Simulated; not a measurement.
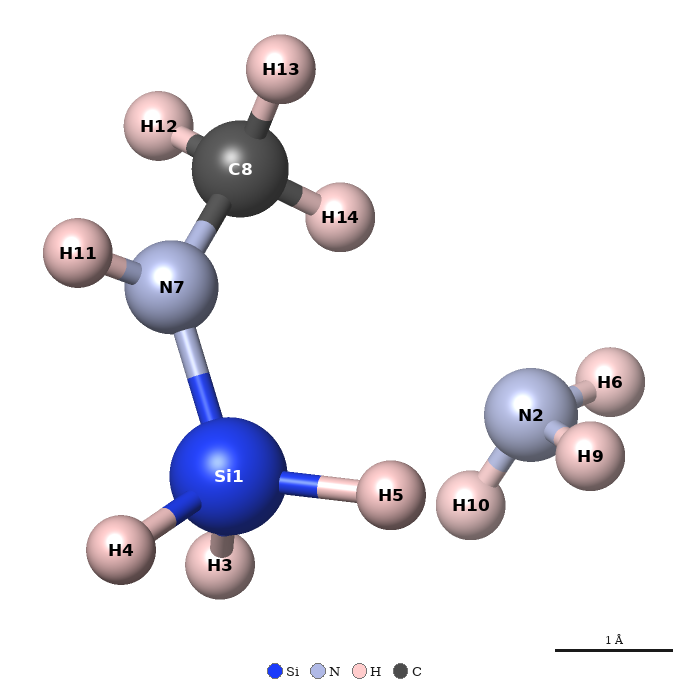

The atoms are numbered. Computed geometry: PBE0-D4/def2-TZVP optimisation.

Estimate the angles H3–Si1–N7, H4–Si1–N7, H5–Si1–N7, Si1–N7–C8, Si1–N7–H11, C8–N7–H11, N7–C8–H12, N7–C8–H13, N7–C8–H14.

```tsv
angle	degrees
H3–Si1–N7	114.0
H4–Si1–N7	106.1
H5–Si1–N7	113.6
Si1–N7–C8	126.8
Si1–N7–H11	118.2
C8–N7–H11	115.0
N7–C8–H12	112.0
N7–C8–H13	111.9
N7–C8–H14	109.5
```

The PBE0-D4/def2-TZVP run behind this (14 atoms in its input) took 89 s on 8 threads of Arm Neoverse V1. The host was shared, and the program was a development build.
